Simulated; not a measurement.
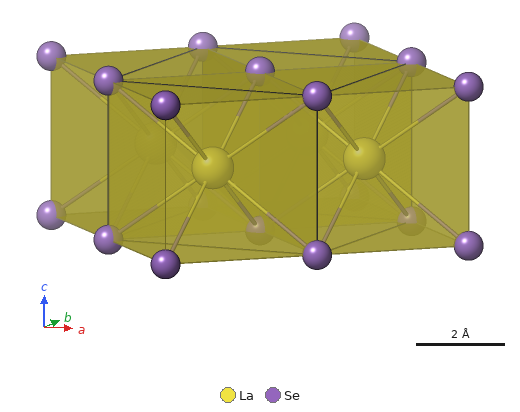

The structure as given in the input (polyhedral view of the cell of the calculation, seen slightly off an axis; polyhedra are completed across the faces of the cell). An atom can appear more than once, as a periodic image.

**Density-of-states calculation, with input and output: LaSe**

System: LaSe (P4/mmm, 4 atoms in the cell).
Method: DFT PBE, spin-orbit coupling, plane waves, PAW.

The structure was built on a prototype by a generator; it need not be a known phase.

## Log
```
La: projections on atomic orbitals take those of the free atom [Kr 4d10] 4f0 5s2 5p6 5d1 6s2, of charge +0.00 (hamiltonian.pseudopotentials.projection_atoms); the dataset's partial waves leave at most 8.5e-6 of an orbital's norm unspanned inside its sphere
Engine: dft, aarch64-unknown-linux-gnu
Pseudopotentials: kind: paw_fr
Pseudopotential: La, paw_fr, valence charge 11, recommended cutoff 420 eV (normal), La.paw#standard-fr
Pseudopotential: Se, paw_fr, valence charge 16, recommended cutoff 420 eV (normal), Se.paw#standard-fr
Functional definition: PBE
  parameter kappa = 0.804
  parameter beta = 0.06672455060314922
  exchange = pbe_x(kappa = kappa, mu = beta*pi^2/3)
  correlation = pbe_c(beta = beta)
non-collinear run that drives no moment, with spin-orbit: no starting moment large enough to seed its density (crystal.atoms[].spin), no starting occupations that ask for one, no magnetisation constraint and no magnetic field, so the semilocal B_xc is pinned to zero
Crystal: 4 atoms, lattice volume = 102.438 Å³
Basis set: ecut = 420 eV, 2013 PW (Γ), exchange–correlation on 72×72×50 points (8 copies of the dense FFT grid, shifted against one another)
Bands: 66, of which v1, the nominal top of the filled ones, is band 54 counted from 1 (53 counted from 0)
Symmetry: 32 space group operations + 32 with time reversal
Magnetic group: BNS 123.340 (UNI 1000), of the structure as read, at distance tolerance 4.7e-5 Å
k-points: 60 of 360
Projection manifold: j_resolved (fully-relativistic pseudo-atomic orbitals)
Non-local potential: La, projectors of the file, l = 0: 3, l = 1: 4, l = 2: 4, l = 3: 6
Non-local potential: Se, projectors of the file, l = 0: 2, l = 1: 4, l = 2: 6, l = 3: 2
PAW form: soft (Blöchl's): semilocal exchange-correlation on the pseudo side does not see the compensation charge
PAW one-centre angular grid: La, 590 points (default); XC on 64 Gauss nodes
PAW one-centre angular grid: Se, 590 points (default); XC on 96 Gauss nodes
Initial density: superposition of atomic densities (chi_scale 0.1, normalization cell, long waves kept (reshape's long-wave potential 0.00 eV rms))
Initial wavefunctions: pseudopotential atomic-orbital guess
Functional: x = pbe(κ = 0.804, μ = 0.2195149727645171), c = pbe(β = 0.06672455060314922)
SCF iter   1: F=—  HF=-23459.522955 eV  |F-HF|=—  |Δ(HF+E_count)|=         —  Δρ=7.11e-2  dr2=1.25e1  dr2_m=0.00e0 (ungated)  ethr=3.10e-3  |M|=0.00e0 ∫|m|=0.00e0 μB  |m|>n=0.0e0 m-floor=0.0e0 τ_xc=0.0e0  β_m=0.30  ⟨swp⟩=4.4  Hψ=8797  notcnv=0
preconditioner: auto → Kerker (q_TF=auto, 2.452 Å⁻¹)  [metal: Δε(μ)=0.003 eV  Ē_g=9.998 eV  σ=0.050 eV  W_gap=0.04  n_scr=30 (ndim 8)  ℏωp=20.1 eV  f_vac=0.000  D(μ)=5.55/eV (n_scr^D=46)]
spin=Noncollinear: Kerker preconditioning applied to the charge; magnetization (m_x, m_y, m_z) channels mix plain (no charge-response kernel on spin).
SCF iter   2: F=—  HF=-23457.604652 eV  |F-HF|=—  |Δ(HF+E_count)|=    1.92e0  Δρ=4.16e-2  dr2=3.92e0  dr2_m=0.00e0 (ungated)  ethr=3.10e-3  |M|=0.00e0 ∫|m|=0.00e0 μB  |m|>n=0.0e0 m-floor=0.0e0 τ_xc=0.0e0  β_m=0.44  ⟨swp⟩=4.7  Hψ=3815  notcnv=0  defer=114
SCF iter   3: F=—  HF=-23456.554025 eV  |F-HF|=—  |Δ(HF+E_count)|=    1.05e0  Δρ=1.75e-2  dr2=5.55e-1  dr2_m=0.00e0 (ungated)  ethr=3.10e-3  |M|=0.00e0 ∫|m|=0.00e0 μB  |m|>n=0.0e0 m-floor=0.0e0 τ_xc=0.0e0  β_m=0.55  ⟨swp⟩=4.0  Hψ=3202  notcnv=0  defer=120
SCF iter   4: F=—  HF=-23456.323036 eV  |F-HF|=—  |Δ(HF+E_count)|=   2.31e-1  Δρ=5.36e-3  dr2=1.50e-2  dr2_m=0.00e0 (ungated)  ethr=1.03e-3  |M|=0.00e0 ∫|m|=0.00e0 μB  |m|>n=0.0e0 m-floor=0.0e0 τ_xc=0.0e0  β_m=0.72  ⟨swp⟩=4.1  Hψ=3647  notcnv=0  defer=234
SCF iter   5: F=—  HF=-23456.320126 eV  |F-HF|=—  |Δ(HF+E_count)|=   2.91e-3  Δρ=1.45e-3  dr2=2.08e-3  dr2_m=0.00e0 (ungated)  ethr=2.78e-5  |M|=0.00e0 ∫|m|=0.00e0 μB  |m|>n=0.0e0 m-floor=0.0e0 τ_xc=0.0e0  β_m=0.69  ⟨swp⟩=2.9  Hψ=3827  notcnv=0  defer=232
SCF iter   6: F=—  HF=-23456.319801 eV  |F-HF|=—  |Δ(HF+E_count)|=   3.25e-4  Δρ=5.25e-4  dr2=3.12e-4  dr2_m=0.00e0 (ungated)  ethr=3.86e-6  |M|=0.00e0 ∫|m|=0.00e0 μB  |m|>n=0.0e0 m-floor=0.0e0 τ_xc=0.0e0  β_m=0.85  ⟨swp⟩=2.0  Hψ=3443  notcnv=0  defer=230
SCF iter   7: F=—  HF=-23456.319824 eV  |F-HF|=—  |Δ(HF+E_count)|=   2.32e-5  Δρ=1.19e-4  dr2=3.18e-5  dr2_m=0.00e0 (ungated)  ethr=5.78e-7  |M|=0.00e0 ∫|m|=0.00e0 μB  |m|>n=0.0e0 m-floor=0.0e0 τ_xc=0.0e0  β_m=0.92  ⟨swp⟩=2.0  Hψ=2421  notcnv=0  defer=230
SCF iter   8: F=—  HF=-23456.319819 eV  |F-HF|=—  |Δ(HF+E_count)|=   5.14e-6  Δρ=1.96e-5  dr2=4.35e-7  dr2_m=0.00e0 (ungated)  ethr=5.88e-8  |M|=0.00e0 ∫|m|=0.00e0 μB  |m|>n=0.0e0 m-floor=0.0e0 τ_xc=0.0e0  β_m=0.96  ⟨swp⟩=2.0  Hψ=2548  notcnv=0  defer=230
SCF iter   9: F=-23456.319819 eV  HF=-23456.319819 eV  |F-HF|=6.90e-9  |Δ(HF+E_count)|=   5.35e-9  Δρ=3.24e-6  dr2=1.34e-8  dr2_m=0.00e0 (ungated)  ethr=1.85e-10  |M|=0.00e0 ∫|m|=0.00e0 μB  |m|>n=0.0e0 m-floor=0.0e0 τ_xc=0.0e0  ⟨swp⟩=22.3  Hψ=19732  notcnv=0
SCF 1 converged in 9 iterations: F = -23456.319819 eV  dr2 = 1.34e-8
  Residual-converged pass: ⟨swp⟩=3.0  Hψ=3480  notcnv=0  max |occ|·‖R‖ = 7.1e-9 eV (tolerance 1.0e-8 eV)  dr2=1.34e-8  dr2_m=0.00e0 (ungated)  dr2_onsite=4.20e-9  max |Δocc| = 2.1e-11
  greatest PAW one-centre occupation: 0.999 electrons in one spin orbital (limit 2), on the Se atom at site 3 (counted from 0), in its partial waves of l = 2
```

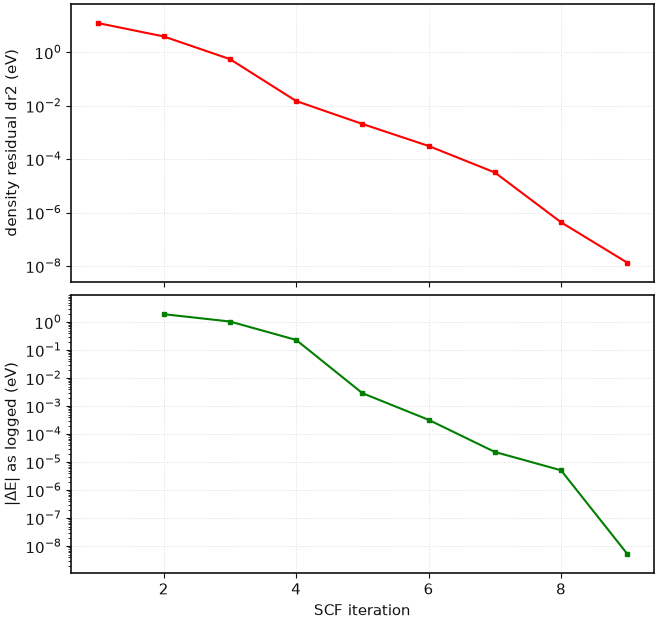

Convergence of the self-consistent field: density residual dr2 and size of the energy change against the SCF iteration. The residual falls at every step.

```
SCF converged after 9 iterations
Magnetization: |M| = 0.0000 μB,  M = (+0.0000, +0.0000, +0.0000) μB
Absolute magnetization: 0.0000 μB (∫|m|)
  site 0: m = (+0.0000, +0.0000, +0.0000) μB, |m| = 0.0000 μB  (R = 1.33 Å)
  site 1: m = (+0.0000, +0.0000, +0.0000) μB, |m| = 0.0000 μB  (R = 1.33 Å)
  site 2: m = (+0.0000, +0.0000, +0.0000) μB, |m| = 0.0000 μB  (R = 1.33 Å)
  site 3: m = (+0.0000, +0.0000, +0.0000) μB, |m| = 0.0000 μB  (R = 1.33 Å)
Free energy (F): -23456.319819 eV
Harris-Foulkes:  -23456.319819 eV  (|F-HF|=6.90e-9)
Internal energy: -23456.314822 eV  (E = F + TS)
E sigma→0 (E₀):  -23456.317321 eV
Entropy (-TS):   -0.004997 eV (-1.249 meV/atom)
Fermi energy:    13.300764 eV
--- Per-component energies (eV) ---
  E_band       = -681.767577
  E_kinetic    = 627.251667
  E_local      = -5245.039466  (includes V_loc(G=0)·N_el)
  E_nonlocal   = -1001.375777
  E_hartree    = 2561.696569
  E_xc         = -490.562192
  E_vxc        = -496.347048  (∫ρ·V_xc dr)
  E_paw        = -14666.251681  (= ΣΔE_a)
  E_vpaw       = 310.347428  (= ΣTr[D̂ρ^β])
  E_aug_tail   = -0.001225  (compensation charges beyond the density's cutoff)
  E_ewald      = -5242.032717
  E_smearing   = -0.004997  (= −TS)
  E_closure    = 0.000000  (closes the sum)
  Σ components = -23456.319819   (vs F -23456.319819, Δ=0.00e0)
--- Forces (eV/Å), atoms counted from 1 ---
  atom   1  La     0.00000000    -0.00000000     0.00000000
  atom   2  La    -0.00000000    -0.00000000     0.00000000
  atom   3  Se    -0.00000000    -0.00000000    -0.00000000
  atom   4  Se    -0.00000000    -0.00000000    -0.00000000
  max |Σ_I F_I| component: 5.72e-30 eV/Å
--- Stress (GPa, compression-positive) ---
        0.033179       0.000000       0.000000
        0.000000       0.033179       0.000000
        0.000000       0.000000       0.041638
  P = ⅓ Tr σ = 0.0360 GPa (0.360 kbar)
--- Band table (eV; the first three rows and the last of 60) ---
  k-point 0: bands = ["-35.3836", "-35.3836", "-35.3834", "-35.3834", "-35.3832", "-35.3832", "-35.3832", "-35.3832", "-34.4916", "-34.4916", "-34.4913", "-34.4913", "-34.4896", "-34.4896", "-34.4891", "-34.4891", "-34.4889", "-34.4889", "-34.4889", "-34.4889", "-19.9585", "-19.9585", "-19.8034", "-19.8034", "-5.5001", "-5.5001", "-5.0845", "-5.0845", "-3.4526", "-3.4526", "-2.6551", "-2.6551", "-2.6173", "-2.6173", "-2.5866", "-2.5866", "-0.7702", "-0.7702", "-0.1569", "-0.1569", "9.3830", "9.3830", "9.4003", "9.4003", "10.8192", "10.8192", "11.3098", "11.3098", "11.3388", "11.3388", "11.3481", "11.3481", "11.7925", "11.7925", "11.8186", "11.8186", "12.5901", "12.5901", "14.3423", "14.3423", "14.6050", "14.6050", "14.6218", "14.6218", "14.6285", "14.6285"]
  k-point 1: bands = ["-35.3837", "-35.3837", "-35.3834", "-35.3834", "-35.3832", "-35.3832", "-35.3831", "-35.3831", "-34.4916", "-34.4916", "-34.4913", "-34.4913", "-34.4896", "-34.4896", "-34.4890", "-34.4890", "-34.4889", "-34.4889", "-34.4888", "-34.4888", "-19.9506", "-19.9506", "-19.7964", "-19.7964", "-5.5022", "-5.5022", "-5.1123", "-5.1123", "-3.4331", "-3.4331", "-2.7209", "-2.7209", "-2.7196", "-2.7196", "-2.6050", "-2.6050", "-0.6114", "-0.6114", "-0.1108", "-0.1108", "9.1883", "9.1883", "9.1919", "9.1919", "10.4024", "10.4024", "10.7294", "10.7294", "10.9827", "10.9827", "11.2308", "11.2308", "11.8605", "11.8605", "12.3492", "12.3492", "12.9010", "12.9010", "14.6084", "14.6084", "14.6180", "14.6180", "14.6317", "14.6317", "14.6791", "14.6791"]
  k-point 2: bands = ["-35.3837", "-35.3837", "-35.3834", "-35.3834", "-35.3832", "-35.3832", "-35.3831", "-35.3831", "-34.4916", "-34.4916", "-34.4913", "-34.4913", "-34.4896", "-34.4896", "-34.4889", "-34.4889", "-34.4889", "-34.4889", "-34.4887", "-34.4887", "-19.9297", "-19.9297", "-19.7781", "-19.7781", "-5.5109", "-5.5109", "-5.1944", "-5.1944", "-3.3811", "-3.3811", "-2.9834", "-2.9834", "-2.8825", "-2.8825", "-2.5726", "-2.5726", "-0.2593", "-0.2593", "0.0157", "0.0157", "8.6989", "8.6989", "8.7497", "8.7497", "9.3961", "9.3961", "9.6370", "9.6370", "10.7470", "10.7470", "11.0231", "11.0231", "12.0554", "12.0554", "13.2163", "13.2163", "13.7256", "13.7256", "14.5657", "14.5657", "14.6204", "14.6204", "14.6237", "14.6237", "14.6662", "14.6662"]
  k-point 59: bands = ["-35.3836", "-35.3836", "-35.3836", "-35.3836", "-35.3830", "-35.3830", "-35.3830", "-35.3830", "-34.4916", "-34.4916", "-34.4916", "-34.4916", "-34.4893", "-34.4893", "-34.4893", "-34.4893", "-34.4885", "-34.4885", "-34.4885", "-34.4885", "-19.7996", "-19.7996", "-19.7996", "-19.7996", "-5.4999", "-5.4999", "-5.4999", "-5.4999", "-3.4434", "-3.4434", "-3.4434", "-3.4434", "-2.6849", "-2.6849", "-2.6849", "-2.6849", "-0.1397", "-0.1397", "-0.1397", "-0.1397", "9.3605", "9.3605", "9.3605", "9.3605", "9.4017", "9.4017", "9.4017", "9.4017", "11.3112", "11.3112", "11.3112", "11.3112", "12.5739", "12.5739", "12.5739", "12.5739", "14.2990", "14.2990", "14.2990", "14.2990", "14.6089", "14.6089", "14.6089", "14.6089", "14.6265", "14.6265"]
--- Löwdin populations: 4 sites ---
  site symbol       q [e]
     0     La     10.7705
     1     La     10.7705
     2     Se     16.1887
     3     Se     16.1887
  spilling = 0.001514 (of n_electrons = 54.000000)
--- Occupation matrices: 2 shells (Löwdin-built; ε = 2.00e-2, provisional) ---
  La0 f_4F: site group D4h (4/mmm)
  La0 f_4F spinor Tr n = 0.2043  λ = 0.008 0.008 0.009 0.009 0.009 0.009 0.013 0.013 0.015 0.015 0.016 0.016 0.033 0.033  [14× z3 0.14 (T1u 0.43) E3/2u(0.57)]
  La1 f_4F: site group D4h (4/mmm)
  La1 f_4F spinor Tr n = 0.2043  λ = 0.008 0.008 0.009 0.009 0.009 0.009 0.013 0.013 0.015 0.015 0.016 0.016 0.033 0.033  [14× z3 0.14 (T1u 0.43) E3/2u(0.57)]
  Tr n, λ and their labels are of the run-group-symmetrised matrices; stabiliser: 64 of 64 elements of G0×{1,Θ} (closed), max defect 7.7e-17 at τ = 4.2e-3
```

## File populations.tsv
```
# site	symbol	l	j	q
# orbitals = lowdin
# n_electrons = 54.000000
# spilling = 0.001514
# projection_atom_La: [Kr 4d10] 4f0 5s2 5p6 5d1 6s2
0	La	0_5S	0.5	1.933722
0	La	0_6S	0.5	0.422539
0	La	1_5P	0.5	1.982986
0	La	1_5P	1.5	3.955432
0	La	2_5D	1.5	0.929572
0	La	2_5D	2.5	1.341885
0	La	3_4F	2.5	0.093006
0	La	3_4F	3.5	0.111314
1	La	0_5S	0.5	1.933722
1	La	0_6S	0.5	0.422539
1	La	1_5P	0.5	1.982986
1	La	1_5P	1.5	3.955432
1	La	2_5D	1.5	0.929572
1	La	2_5D	2.5	1.341885
1	La	3_4F	2.5	0.093006
1	La	3_4F	3.5	0.111314
2	Se	0_4S	0.5	1.696262
2	Se	1_4P	0.5	1.522082
2	Se	1_4P	1.5	2.970475
2	Se	2_3D	1.5	3.999925
2	Se	2_3D	2.5	5.999922
3	Se	0_4S	0.5	1.696262
3	Se	1_4P	0.5	1.522082
3	Se	1_4P	1.5	2.970475
3	Se	2_3D	1.5	3.999925
3	Se	2_3D	2.5	5.999922
```

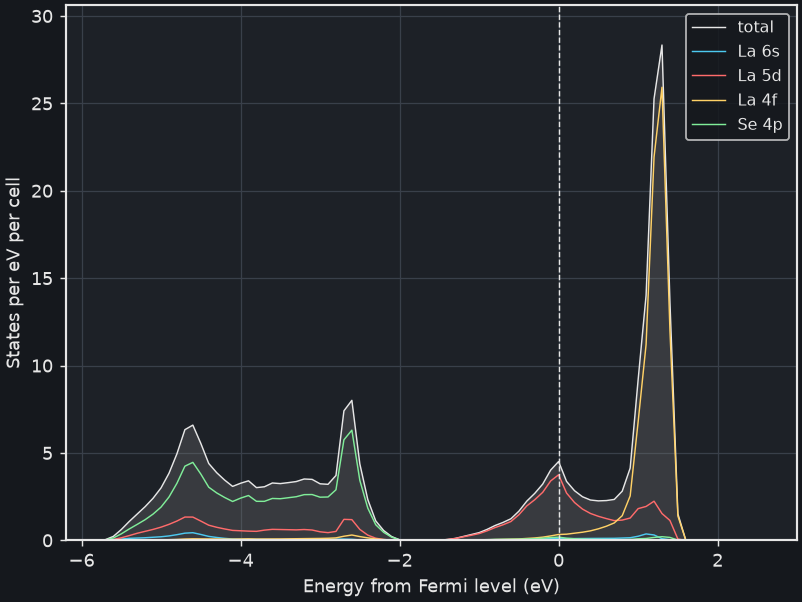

Density of states (projected on Löwdin-orthogonalised atomic shells), with energies from the Fermi level. There are states at the Fermi level: a metal at this level of theory.

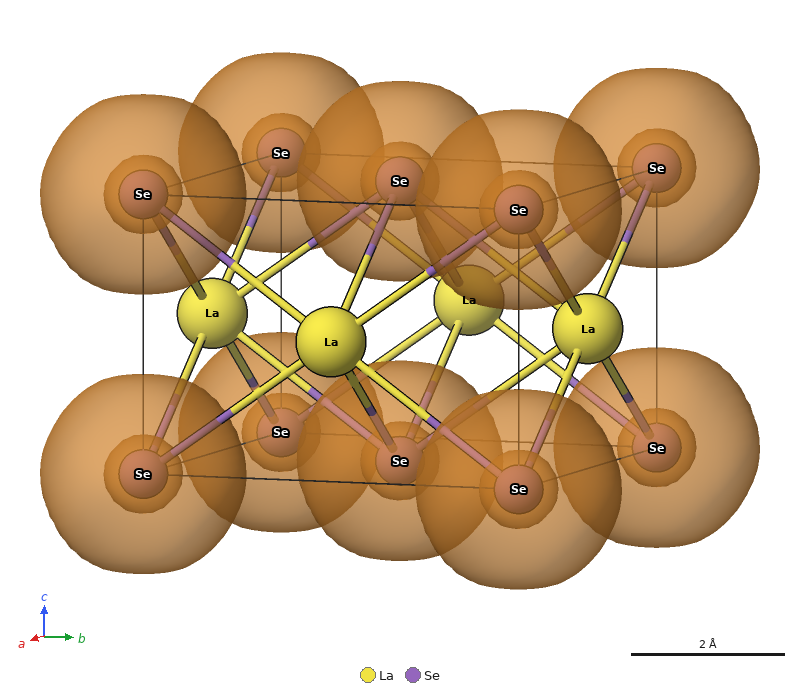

Isosurface of the ELF at 0.6 (orange), seen slightly off an axis. Only the valence region is drawn (cores and ρ < 0.01 e/Å³ removed). Sticks mark near contacts. The outline is the calculation cell. Values along the shortest contacts: La–Se (3.22 Å): the ELF peaks at about 0.80 in the valence shell of Se, 0.9 Å from its nucleus, and drops to about 0.10 between the two atoms; a polar contact without a shared pair, in a metal. Core electrons are frozen (PAW), so the fields are smoothed inside the atomic spheres.

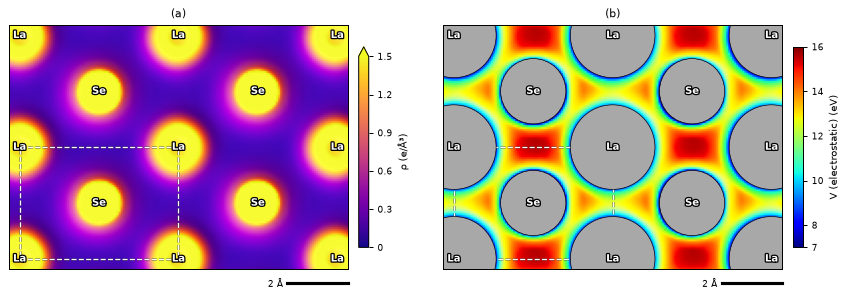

(a) valence pseudo-density; (b) electrostatic potential energy of an electron on the (100) plane of the calculation cell. Grey discs, where drawn, cover atomic cores. Atoms in the plane: La and Se. La–Se (3.22 Å): ρ at the midpoint is about 0.16 e/Å³. Away from the nuclei the density in this plane falls to 0.09 e/Å³ at its lowest. Outside the cores the potential energy rises away from the atoms and is highest about 1.8 Å from the nearest atoms; outside the discs it spans about 8 eV, and its zero is arbitrary.

This output came from the following input.

## Input
```yaml
crystal:
  lattice:
    - [5.260917687, 0.0, 0.0]
    - [0.0, 5.260917687, 0.0]
    - [0.0, 0.0, 3.7011507362]
  atoms:
    - { symbol: La, position: [0.5, 0.0, 0.5] }
    - { symbol: La, position: [0.0, 0.5, 0.5] }
    - { symbol: Se, position: [0.0, 0.0, 0.0] }
    - { symbol: Se, position: [0.5, 0.5, 0.0] }
basis:
  ecutwfc: 420
  ecutrho_ratio: 4
kpoints:
  mp_grid: { grid: [6, 6, 10] }
hamiltonian:
  xc: pbe
scf:
  occupations: { method: gaussian, width: 0.05 }
output:
  forces: true
  stress: true
  eigenvalues: true
  populations: true
  hubbard: { sites: [{ species: La, l: f }] }
  dos: { projected: true, de: 0.02 }
  write_density: true
  write_potential: true
  elf: true
  volumetric_format: npy
magnetization:
  noncollinear: true
  spin_orbit: true
```

Run as:
```bash
dft run input.yaml --threads 2 --pin off --max-ram 2662MiB --backend cpu --events-out ev --progress --plain --runs-dir out
```

## Results in brief

- outcome: converged
- space group (tolerance 0.01 Å): P4/mmm (123)
- electrons treated: 54
- free energy: −23456.3198 eV
- Fermi energy: 13.301 eV
- gap on the k-point mesh: none (metallic)
- net moment of the cell: 0.00 μB
- integrated absolute moment: 0.00 μB
- pressure: 0.04 GPa
- largest force (length of the vector): under 0.001 eV/Å
- hardware: 2 threads of Arm Neoverse V1, 24 GiB of memory available, shared host
- wall time: 87 s (CPU time 2.9 min)
- peak memory: 0.99 GiB
